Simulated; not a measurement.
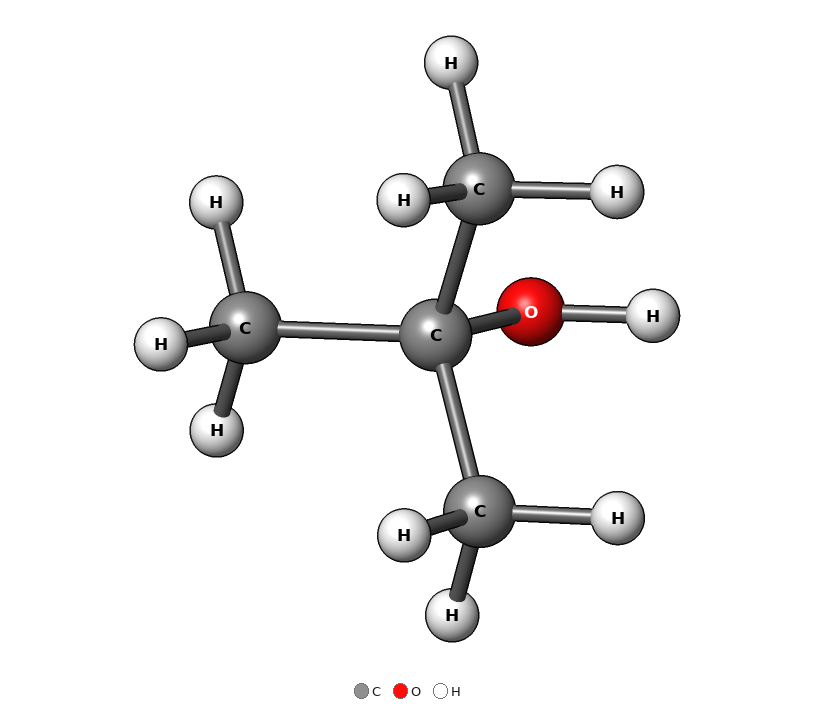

Sticks follow a distance rule. Harmonic vibrations computed with RKS PBE0-D4/def2-TZVP at a stationary point of the same level.

Question: Is this a minimum or a saddle point?

Answer: A minimum: no imaginary frequency, and the lowest mode lies at 205 cm⁻¹.

Question: How many vibrational modes are there, and where do they lie?

Answer: 39 modes: 205, 256, 272, 290, 338, 340, 412, 459, 467, 767, 917, 932, 952, 952, 1029, 1044, 1163, 1246, 1267, 1362, 1389, 1401, 1417, 1462, 1471, 1475, 1489, 1499, 1507, 3038, 3043, 3058, 3110, 3116, 3132, 3133, 3139, 3141, 3848 cm⁻¹.

Timing: the PBE0-D4/def2-TZVP vibrational analysis behind this (15 atoms in its input) took 4.1 min of wall time on 4 threads of Arm Neoverse V1. The host was shared with other jobs. The program was a development build.
